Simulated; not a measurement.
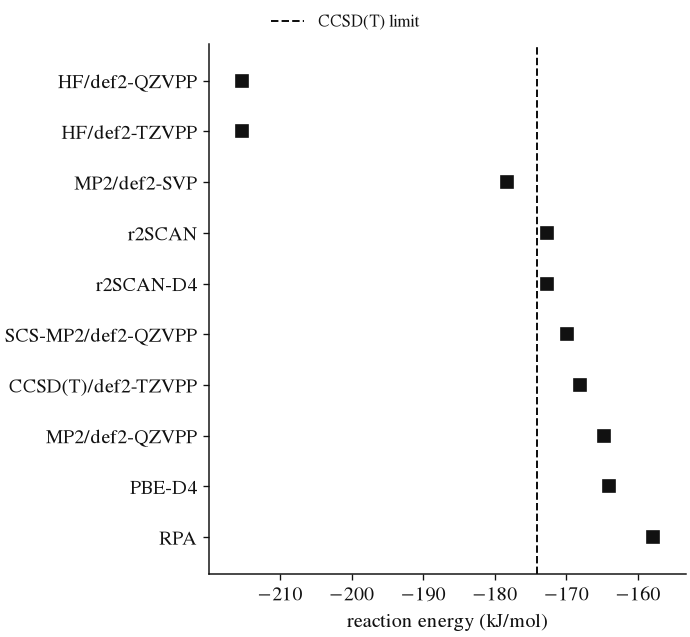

Electronic reaction energy of CdNH₃S ([NH2][Cd][SH]) + CH₄BClSi (ClB1C[SiH2]1) → CdHSCl ([SH][Cd][Cl]) + CH₆BNSi (NB1C[SiH2]1) (SMILES in brackets) at several levels (functionals in def2-TZVPP unless a basis is named), isolated molecules at PBE0-D4 triple-zeta geometries, minima by their frequencies, no zero-point or thermal terms. The line is frozen-core CCSD(T) at the basis limit (MP2 extrapolated from triple and quadruple zeta, plus CCSD(T) less MP2 in a smaller set). RPA holds a correlation term that converges slowly with the basis, so part of the distance to the limit is basis error. No dispersion term is added to r2SCAN. The distance of MP2/def2-SVP, SCS-MP2/def2-QZVPP, CCSD(T)/def2-TZVPP and MP2/def2-QZVPP to the limit includes basis error. Core potentials past Kr. The limit lies 6.0 kJ/mol from CCSD(T)/def2-TZVPP, so the line itself is uncertain by a part of that.

What do zero-point energy and temperature add?

Zero-point change 5.8 kJ/mol; at 298.15 K and 1 bar the CCSD(T) limit plus thermal terms gives an enthalpy of reaction of −168.9 and a free energy of −167.6 kJ/mol (harmonic PBE0-D4 modes, ideal gas).

Give the values.

```tsv
level	kJ/mol	less CCSD(T) limit
HF/def2-QZVPP	−215.4	−41.2
HF/def2-TZVPP	−215.3	−41.1
MP2/def2-SVP	−178.3	−4.2
r2SCAN	−172.7	1.4
r2SCAN-D4	−172.7	1.4
SCS-MP2/def2-QZVPP	−169.9	4.2
CCSD(T)/def2-TZVPP	−168.1	6.0
MP2/def2-QZVPP	−164.7	9.4
PBE-D4	−164.1	10.0
RPA	−157.9	16.2
CCSD(T) limit	−174.1	0.0
```

Known limits of this run: outer-core shells are correlated without core-valence functions, which makes the correlated values less sure.
